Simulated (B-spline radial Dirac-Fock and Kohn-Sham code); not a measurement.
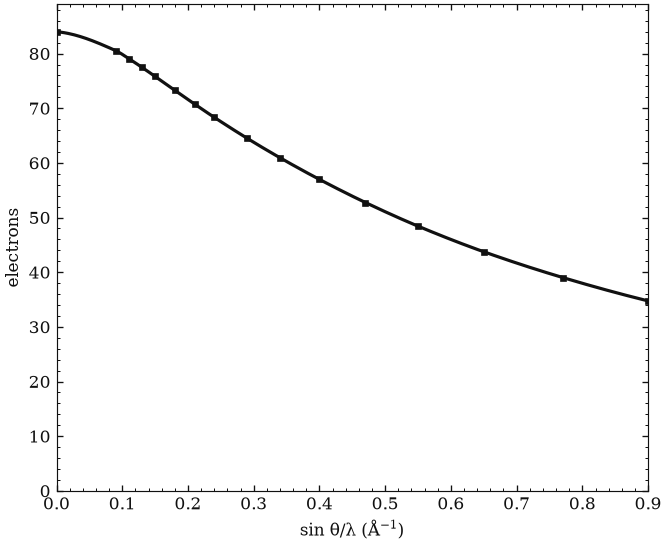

The X-ray form factor f against sin θ/λ. It refers to At⁺, configuration [Xe] 4f14 5d10 6s2 6p4, inside a Watson sphere of charge −1 and radius 3 Å that stands in for a crystal. Computed with a B-spline radial atomic code: the spherical Dirac–Fock density (average of configuration).

f starts at 84, the number of electrons, falls to half near sin θ/λ = 0.69 Å⁻¹, and is 52.8 at sin θ/λ = 0.47 Å⁻¹ and 30.3 at sin θ/λ = 1.06 Å⁻¹. The initial fall is set by Σ⟨r²⟩ = 64.4 bohr².
